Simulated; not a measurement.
## Si2O3: single-point calculation

- system: Si2O3 (5 atoms in the cell)
- method: DFT PBE, scalar-relativistic, plane waves, PAW, spin-polarised

The structure was built on a prototype by a generator; it need not be a known phase. It belongs to a series of runs on one base structure; here: A-type sesquioxide type (P-3m1, No. 164). Figures and captions count atoms from 1; the log counts them from 0 in places.

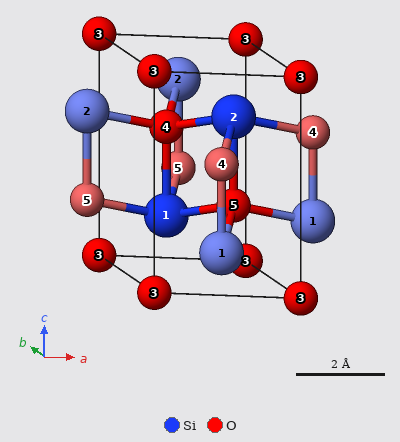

*The input geometry (ball-and-stick view of the cell of the calculation, seen slightly off an axis; neighbours outside the cell are drawn fainter; atoms are numbered from 1 in the order of the input).*

### Key numbers

- outcome: converged
- space group (tolerance 0.01 Å): P-3m1 (164)
- electrons treated: 26
- free energy: −2971.4846 eV
- Fermi energy: 10.090 eV
- gap on the k-point mesh: none (metallic)
- net moment of the cell: 0.00 μB
- integrated absolute moment: 0.00 μB
- pressure: −11.87 GPa
- largest force (length of the vector): 0.677 eV/Å
- hardware: 1 thread of Intel Xeon (Granite Rapids), 192 GiB of memory available, shared host
- wall time: 2.6 s
- peak memory: 0.34 GiB

The program warns: some starting moments were not kept. The cell is under a tension of 11.9 GPa at this level, so it is not at its equilibrium volume.

### The input
```yaml
crystal:
  lattice:
    - [3.3631972921, 0.0, 0.0]
    - [-1.6815986461, 2.9126142929, 0.0]
    - [0.0, 0.0, 5.2325886804]
  atoms:
    - { symbol: Si, position: [0.3333333333, 0.6666666667, 0.245] }
    - { symbol: Si, position: [0.6666666667, 0.3333333333, 0.755] }
    - { symbol: O, position: [0.0, 0.0, 0.0], spin: 1.0 }
    - { symbol: O, position: [0.3333333333, 0.6666666667, 0.645], spin: 1.0 }
    - { symbol: O, position: [0.6666666667, 0.3333333333, 0.355], spin: 1.0 }
basis:
  ecutwfc: 420
kpoints:
  mp_grid: { grid: [6, 6, 4] }
hamiltonian:
  xc: pbe
scf:
  occupations: { method: gaussian, width: 0.1 }
  lower_state_search: "off"
output:
  forces: true
  stress: true
  eigenvalues: true
  populations: true
magnetization:
  spin_polarized: true
```

Command:
```bash
dft run input.yaml --threads 1 --pin off --max-ram 2560MiB --backend cpu --events-out ev --progress --plain --runs-dir out
```

### The program's output
```
Engine: dft, x86_64-unknown-linux-gnu
Pseudopotentials: kind: paw
Pseudopotential: Si, paw, valence charge 4, recommended cutoff 420 eV (normal), Si.paw
Pseudopotential: O, paw, valence charge 6, recommended cutoff 420 eV (normal), O.paw
Functional definition: PBE
  parameter kappa = 0.804
  parameter beta = 0.06672455060314922
  exchange = pbe_x(kappa = kappa, mu = beta*pi^2/3)
  correlation = pbe_c(beta = beta)
Crystal: 5 atoms, lattice volume = 51.257 Å³
Basis set: ecut = 420 eV, 977 PW (Γ), exchange–correlation on 48×48×72 points (8 copies of the dense FFT grid, shifted against one another)
Bands: 20, of which v1, the nominal top of the filled ones, is band 13 counted from 1 (12 counted from 0)
Symmetry: 12 space group operations
Space group: P-3m1 (ITA 164), of the structure as read, at distance tolerance 3.7e-5 Å
Magnetic group: BNS 164.85 (UNI 1315), of the structure as read, at distance tolerance 3.7e-5 Å
k-points: 24 of 144
Non-local potential: Si, projectors of the file, l = 0: 2, l = 1: 2, l = 2: 2
Non-local potential: O, projectors of the file, l = 0: 2, l = 1: 2, l = 2: 1
PAW form: soft (Blöchl's): semilocal exchange-correlation on the pseudo side does not see the compensation charge
PAW one-centre angular grid: Si, 110 points (default); XC on 64 Gauss nodes
PAW one-centre angular grid: O, 110 points (default); XC on 64 Gauss nodes
Initial density: superposition of atomic densities (chi_scale 0.1, normalization cell, long waves kept (reshape's long-wave potential 0.06 eV rms))
Starting moments: Σ|m| = 3 μB on 3 of 5 sites
Initial wavefunctions: pseudopotential atomic-orbital guess
Functional: x = pbe(κ = 0.804, μ = 0.2195149727645171), c = pbe(β = 0.06672455060314922)
SCF iter   1: F=—  HF=-2971.334868 eV  |F-HF|=—  |Δ(HF+E_count)|=         —  Δρ=8.89e-2 (↑3.78e-2 ↓8.89e-2)  dr2=2.97e0  dr2_m=1.60e0  M=0.482 μB ∫|m|=0.699 μB  β_m=0.30  ethr=3.10e-3  ⟨swp⟩=5.5  Hψ=4706  notcnv=0
preconditioner: auto → none  [insulator: Δε(μ)=0.161 eV  Ē_g=14.312 eV  σ=0.100 eV  W_gap=0.50  n_scr=10 (ndim 8)  ℏωp=26.4 eV  f_vac=0.000  D(μ)=1.83/eV (n_scr^D=22)  ε∞_Penn≈4.4]
SCF iter   2: F=—  HF=-2971.006878 eV  |F-HF|=—  |Δ(HF+E_count)|=   3.28e-1  Δρ=4.94e-2 (↑4.94e-2 ↓4.56e-2)  dr2=3.00e-1  dr2_m=9.46e-1  M=0.337 μB ∫|m|=0.556 μB  β_m=0.30  ethr=3.10e-3  ⟨swp⟩=2.3  Hψ=2069  notcnv=0  defer=84
preconditioner: auto → Kerker (q_TF=auto, 2.436 Å⁻¹)  [metal: Δε(μ)=0.059 eV  Ē_g=13.855 eV  σ=0.100 eV  W_gap=0.32  n_scr=10 (ndim 8)  ℏωp=26.4 eV  f_vac=0.000  D(μ)=1.98/eV (n_scr^D=22)]
spin=Collinear: Kerker preconditioning applied to the charge; magnetization (m = ρ↑ − ρ↓) channel mixes plain (no charge-response kernel on spin).
SCF iter   3: F=—  HF=-2971.196024 eV  |F-HF|=—  |Δ(HF+E_count)|=   1.89e-1  Δρ=3.90e-2 (↑3.90e-2 ↓3.36e-2)  dr2=1.34e-1  dr2_m=5.65e-1  M=0.240 μB ∫|m|=0.443 μB  β_m=0.30  ethr=1.15e-3  ⟨swp⟩=2.0  Hψ=1089  notcnv=0  defer=84
SCF iter   4: F=—  HF=-2971.317276 eV  |F-HF|=—  |Δ(HF+E_count)|=   1.21e-1  Δρ=2.80e-2 (↑2.80e-2 ↓2.60e-2)  dr2=2.00e-2  dr2_m=3.37e-1  M=0.168 μB ∫|m|=0.350 μB  β_m=0.30  ethr=5.15e-4  ⟨swp⟩=2.8  Hψ=1541  notcnv=0  defer=84
SCF iter   5: F=—  HF=-2971.386867 eV  |F-HF|=—  |Δ(HF+E_count)|=   6.96e-2  Δρ=2.12e-2 (↑2.06e-2 ↓2.12e-2)  dr2=3.01e-3  dr2_m=2.05e-1  M=0.109 μB ∫|m|=0.277 μB  β_m=0.30  ethr=7.71e-5  ⟨swp⟩=2.3  Hψ=1397  notcnv=0  defer=83
SCF iter   6: F=—  HF=-2971.426821 eV  |F-HF|=—  |Δ(HF+E_count)|=   4.00e-2  Δρ=1.64e-2 (↑1.61e-2 ↓1.64e-2)  dr2=1.75e-3  dr2_m=1.24e-1  M=0.075 μB ∫|m|=0.221 μB  β_m=0.30  ethr=1.16e-5  ⟨swp⟩=2.2  Hψ=1497  notcnv=0  defer=82
SCF iter   7: F=—  HF=-2971.450882 eV  |F-HF|=—  |Δ(HF+E_count)|=   2.41e-2  Δρ=1.26e-2 (↑1.26e-2 ↓1.24e-2)  dr2=1.08e-4  dr2_m=7.36e-2  M=0.058 μB ∫|m|=0.177 μB  β_m=0.30  ethr=6.72e-6  ⟨swp⟩=2.0  Hψ=1517  notcnv=0  defer=82
Mixer restart at iter 7: flushing history
spin-set hold released at iteration 7 (site moments contracting): the magnetisation degrees of freedom join the quasi-Newton model from the next iteration; the mixer history was flushed
SCF iter   8: F=—  HF=-2971.464463 eV  |F-HF|=—  |Δ(HF+E_count)|=   1.36e-2  Δρ=9.64e-3 (↑9.64e-3 ↓9.64e-3)  dr2=6.26e-5  dr2_m=4.36e-2  M=0.049 μB ∫|m|=0.142 μB  β_m=0.65  ethr=4.15e-7  ⟨swp⟩=2.9  Hψ=1841  notcnv=0  defer=82
SCF iter   9: F=—  HF=-2971.484421 eV  |F-HF|=—  |Δ(HF+E_count)|=   2.00e-2  Δρ=8.05e-4 (↑8.05e-4 ↓6.23e-4)  dr2=3.16e-5  dr2_m=2.35e-4  M=0.003 μB ∫|m|=0.016 μB  β_m=0.82  ethr=2.41e-7  ⟨swp⟩=3.3  Hψ=2238  notcnv=0  defer=82
SCF iter  10: F=—  HF=-2971.484633 eV  |F-HF|=—  |Δ(HF+E_count)|=   2.12e-4  Δρ=2.45e-4 (↑1.75e-4 ↓2.45e-4)  dr2=1.93e-5  dr2_m=1.54e-5  M=0.000 μB ∫|m|=0.003 μB  β_m=0.91  ethr=1.21e-7  ⟨swp⟩=2.4  Hψ=1711  notcnv=0  defer=80
SCF iter  11: F=—  HF=-2971.484624 eV  |F-HF|=—  |Δ(HF+E_count)|=   8.23e-6  Δρ=1.22e-4 (↑1.22e-4 ↓1.11e-4)  dr2=1.78e-5  dr2_m=8.55e-7  M=0.000 μB ∫|m|=0.001 μB  β_m=0.78  ethr=7.41e-8  ⟨swp⟩=2.0  Hψ=1483  notcnv=0  defer=80
SCF iter  12: F=—  HF=-2971.484621 eV  |F-HF|=—  |Δ(HF+E_count)|=   3.65e-6  Δρ=1.79e-5 (↑1.79e-5 ↓1.49e-5)  dr2=3.08e-7  dr2_m=9.94e-8  M=0.000 μB ∫|m|=0.000 μB  β_m=0.89  ethr=6.85e-8  ⟨swp⟩=2.3  Hψ=1393  notcnv=0  defer=80
iter 13 did not close the SCF: its close was put off for a magnetic moment that had not settled (scf_convergence_deferred on its scf_iter line)
SCF iter  13: F=-2971.484621 eV  HF=-2971.484621 eV  |F-HF|=5.88e-8  |Δ(HF+E_count)|=   2.10e-7  Δρ=6.06e-6 (↑6.06e-6 ↓5.45e-6)  dr2=9.81e-8  dr2_m=8.16e-10  M=0.000 μB ∫|m|=0.000 μB  β_m=0.88  ethr=3.85e-10  ⟨swp⟩=9.3  Hψ=4759  notcnv=0
iter 14 did not close the SCF: its close was put off for a magnetic moment that had not settled (scf_convergence_deferred on its scf_iter line)
SCF iter  14: F=-2971.484621 eV  HF=-2971.484621 eV  |F-HF|=1.16e-8  |Δ(HF+E_count)|=   3.44e-9  Δρ=4.94e-6 (↑2.97e-6 ↓4.94e-6)  dr2=2.86e-8  dr2_m=8.44e-10  M=0.000 μB ∫|m|=0.000 μB  β_m=0.86  ethr=3.77e-10  ⟨swp⟩=2.0  Hψ=3079  notcnv=0
iter 15 did not close the SCF: its close was put off for a magnetic moment that had not settled (scf_convergence_deferred on its scf_iter line)
SCF iter  15: F=-2971.484621 eV  HF=-2971.484621 eV  |F-HF|=1.58e-10  |Δ(HF+E_count)|=   1.42e-9  Δρ=1.80e-6 (↑8.93e-7 ↓1.80e-6)  dr2=4.01e-9  dr2_m=2.45e-10  M=-0.000 μB ∫|m|=0.000 μB  β_m=0.93  ethr=1.10e-10  ⟨swp⟩=1.5  Hψ=2677  notcnv=0
SCF iter  16: F=-2971.484621 eV  HF=-2971.484621 eV  |F-HF|=2.55e-11  |Δ(HF+E_count)|=   1.26e-9  Δρ=4.64e-7 (↑2.69e-7 ↓4.64e-7)  dr2=2.61e-10  dr2_m=2.32e-11  M=-0.000 μB ∫|m|=0.000 μB  ethr=1.54e-11  ⟨swp⟩=1.3  Hψ=2571  notcnv=0
WARN: the starting moments were not kept: the SCF closed with an absolute magnetisation of 4.7e-6 μB, where they sum to 3 μB in size (3 sites). That is at most 0.1 of that sum. Measured as dr2_m measures the in/out step, that magnetisation stands 7.9e-12 eV from none, at or under the dr2_threshold of 1.0e-7 eV: it is no larger than a step whose dr2_m would equal this threshold. The system may hold no moment; this SCF shows only that its start led to no more than that. To try another start: raise the starting moments (crystal.atoms[].spin, magnetization.per_species, magnetization.initial_magnetization, or on a non-collinear deck that types none of these the spinor_matrix: blocks that start its atoms; where the total moment is fixed, keep their sum and leave initial_magnetization as it is; typed ones take the place of any that the run laid by itself, positive ones on a crystal's lanthanoids without a Hubbard term where scf.initial_density.shell_occupations: [] is typed) or, if the notice of its spin-set hold's release reads "site moments contracting" or "site moments show no strong build", lengthen the hold (scf.mixing.spin_hold: { on: { confirm: 4 } }). Each may lead to a state that holds a moment. A second SCF, from the converged charge density, with the starting moments and any scf.initial_density.shell_occupations laid on it anew, would have followed, and was not run: the deck does not ask for one (magnetization.retry_lost_moments is false, the default). To let it run, set magnetization.retry_lost_moments: true and run the deck again, where that key's refused combinations let it; where memory then withholds it, that run's warning says so.
SCF 1 converged in 16 iterations: F = -2971.484621 eV  dr2 = 2.61e-10
  greatest PAW one-centre occupation: 0.876 electrons in one spin orbital (limit 2), on the O atom at site 2 (counted from 0), in its partial waves of l = 0
```

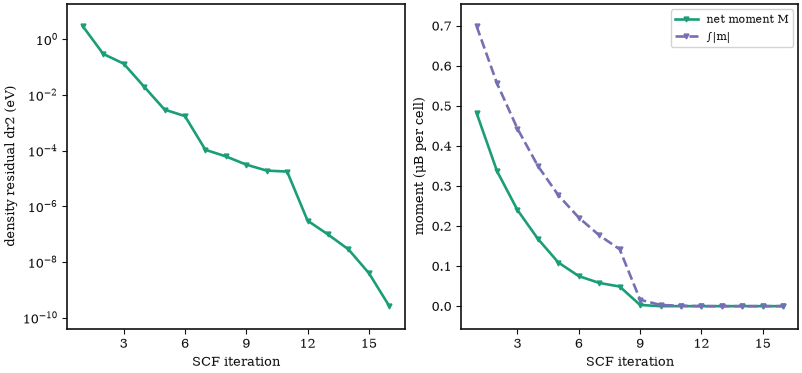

*Convergence of the self-consistent field: density residual dr2 and magnetic moment against the SCF iteration.*

The residual falls at every step. The net moment goes from 0.5 to 0.0 μB per cell, and ∫|m| falls to zero.

```
SCF converged after 16 iterations
Magnetization: -0.0000 μB (13.0000 up, 13.0000 down)
Absolute magnetization: 0.0000 μB (∫|ρ↑−ρ↓|, with the PAW one-centre terms)
Spin contamination: 0.0000 ħ² per cell (⟨S²⟩ above its minimum at these occupations)
Per-site moments (μB) at R_I (Å): [(-4.191484932772404e-7, 0.8354182309994195), (-4.1914849325507516e-7, 0.8354182309994195), (-1.4421110913987336e-6, 0.9597917621980114), (4.534197566261544e-7, 0.8354182309994195), (4.534197566274426e-7, 0.8354182309994195)]
Free energy (F): -2971.484621 eV
Harris-Foulkes:  -2971.484621 eV  (|F-HF|=2.55e-11)
Internal energy: -2971.479816 eV  (E = F + TS)
E sigma→0 (E₀):  -2971.482219 eV
Entropy (-TS):   -0.004804 eV (-0.961 meV/atom)
Fermi energy:    10.089990 eV
--- Per-component energies (eV) ---
  E_band       = 24.153983
  E_kinetic    = 602.027899
  E_local      = -1024.135807  (includes V_loc(G=0)·N_el)
  E_nonlocal   = 191.708502
  E_hartree    = 368.994009
  E_xc         = -331.059607
  E_vxc        = -375.275160  (∫ρ·V_xc dr)
  E_paw        = -1495.809631  (= ΣΔE_a)
  E_vpaw       = -108.166685  (= ΣTr[D̂ρ^β])
  E_aug_tail   = 0.007052  (compensation charges beyond the density's cutoff)
  E_ewald      = -1283.212233
  E_smearing   = -0.004804  (= −TS)
  E_closure    = 0.000000  (closes the sum)
  Σ components = -2971.484621   (vs F -2971.484621, Δ=0.00e0)
--- Forces (eV/Å), atoms counted from 1 ---
  atom   1  Si     0.00000000    -0.00000000     0.28165862
  atom   2  Si    -0.00000000     0.00000000    -0.28165862
  atom   3  O     -0.00000000     0.00000000     0.00000000
  atom   4  O      0.00000000    -0.00000000    -0.67723111
  atom   5  O     -0.00000000     0.00000000     0.67723111
  max |Σ_I F_I| component: 1.11e-16 eV/Å
--- Stress (GPa, compression-positive) ---
      -13.858367      -0.000000       0.000000
        0.000000     -13.858367       0.000000
        0.000000       0.000000      -7.886067
  P = ⅓ Tr σ = -11.8676 GPa (-118.676 kbar)
--- Band table (eV; the first three rows and the last of 48) ---
  k-point 0 ↑: bands = ["-12.1842", "-9.7529", "-9.0791", "1.6209", "2.7910", "3.3989", "3.3989", "4.7783", "4.7783", "5.9753", "5.9753", "6.4184", "6.6277", "11.1321", "12.5339", "14.4843", "14.4843", "14.8564", "14.8564", "15.8601"]
  k-point 1 ↑: bands = ["-12.0690", "-10.2362", "-8.6977", "1.8504", "2.7398", "3.4141", "3.4141", "4.8182", "4.8182", "5.1569", "5.8991", "5.8991", "8.0930", "11.0523", "11.9266", "13.6675", "13.6675", "15.9024", "15.9024", "15.9122"]
  k-point 2 ↑: bands = ["-11.9178", "-10.6029", "-8.4691", "2.2343", "2.5680", "3.4300", "3.4300", "4.5393", "4.8649", "4.8649", "5.8181", "5.8181", "9.2480", "10.3560", "11.6570", "13.3056", "13.3056", "15.8533", "16.5171", "16.5171"]
  k-point 23 ↓: bands = ["-10.3649", "-10.3649", "-8.8879", "-0.3133", "-0.3133", "0.7665", "4.0579", "4.5471", "4.5471", "5.2138", "5.2138", "5.9993", "10.9505", "10.9505", "15.0701", "15.1181", "15.1181", "16.0305", "16.0305", "16.0660"]
--- Löwdin populations: 5 sites ---
  site symbol       q [e]    m [muB]
     0     Si      2.9307    -0.0000
     1     Si      2.9307    -0.0000
     2      O      6.6105    -0.0000
     3      O      6.6340     0.0000
     4      O      6.6340     0.0000
  spilling = 0.010000 (of n_electrons = 26.000000)
```

### File populations.tsv
```
# site	symbol	l	j	q_up	q_dn
# orbitals = lowdin
# n_electrons = 26.000000
# spilling = 0.010000
0	Si	0_3S	-	0.686224	0.686225
0	Si	1_3P	-	0.779149	0.779149
1	Si	0_3S	-	0.686224	0.686225
1	Si	1_3P	-	0.779149	0.779149
2	O	0_2S	-	0.919951	0.919951
2	O	1_2P	-	2.385276	2.385277
3	O	0_2S	-	0.874210	0.874210
3	O	1_2P	-	2.442801	2.442800
4	O	0_2S	-	0.874210	0.874210
4	O	1_2P	-	2.442801	2.442800
```

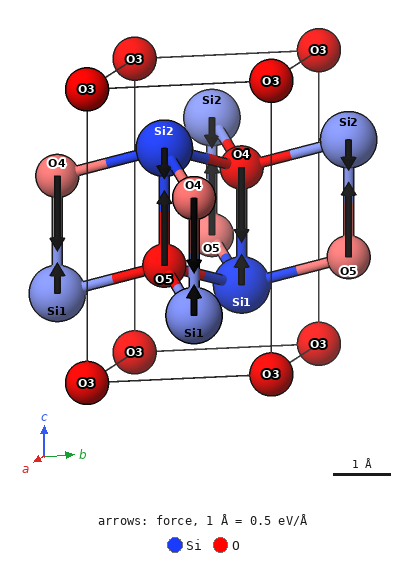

*Forces on the atoms as black arrows (ball-and-stick view of the cell of the calculation, seen slightly off an axis; neighbours outside the cell are drawn fainter; atoms are numbered from 1 in the order of the input).*

The largest act on O4, O5 (0.68 eV/Å); Si1, Si2 (0.28 eV/Å). The geometry is not a stationary point of this energy.

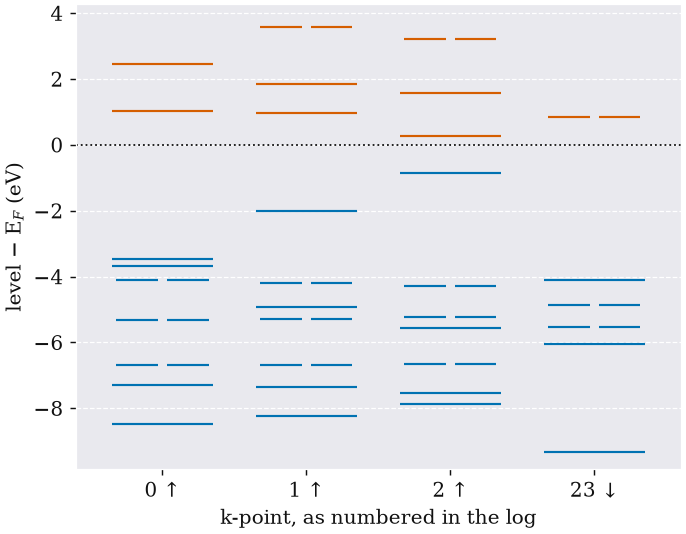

*Kohn–Sham levels near the Fermi level (dotted) at the few k-points that the log prints; levels within 0.02 eV of each other stand side by side.*

The system is metallic on the full mesh.
